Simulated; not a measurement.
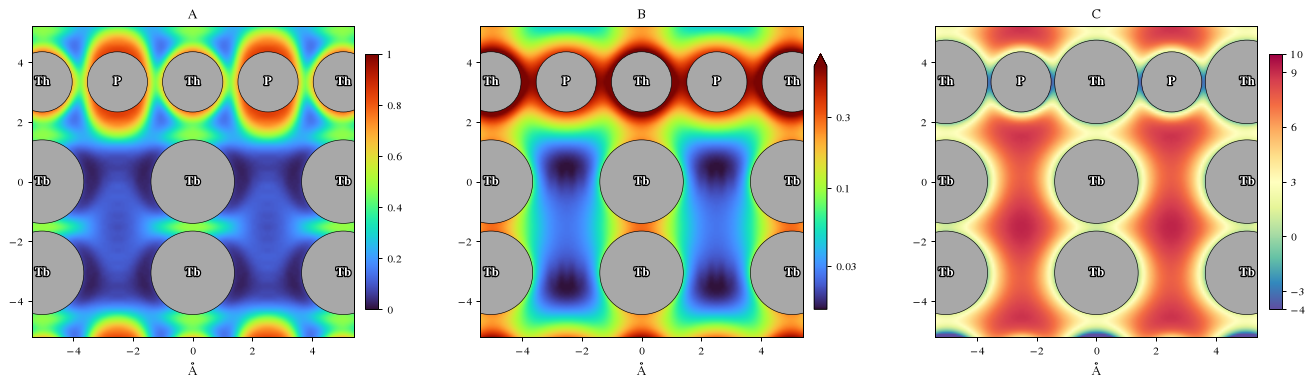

Tb2ThP3: 3 fields on the (100) plane of the conventional cell, with unlabelled colour scales. Grey discs cover the atomic cores.

Space group P4/mmm; a structure generated by program, which may or may not match a known phase; computed without spin polarisation; no Hubbard U on the f states and no spin–orbit coupling.

These are results of DFT PBE, scalar-relativistic, plane waves, PAW; 4f electrons in the core of a trivalent norm-conserving potential, not measurements.

The panels show electron localisation function, electrostatic potential energy of an electron and valence pseudo-density in some order. Assign them.

Panel A: electron localisation function. Panel B: valence pseudo-density. Panel C: electrostatic potential energy of an electron (low next to the atoms, rising into the space between them). From the grid: Th–P (2.53 Å): ρ is about 0.64 e/Å³ halfway; the ELF peaks at about 0.80 in the valence shell of P, 0.8 Å from its nucleus, and drops to about 0.45 between the two atoms.

Cost: the PBE cell relaxation behind this (6 atoms in its input) needed 6.3 min (wall time) on one thread of Arm Neoverse V1, with a peak memory of 0.96 GiB. Command: `dft run input.yaml --threads 1 --pin off --max-ram 2560MiB --backend cpu --events-out ev --progress --plain --runs-dir out`. The host was shared, and the program was a development build.
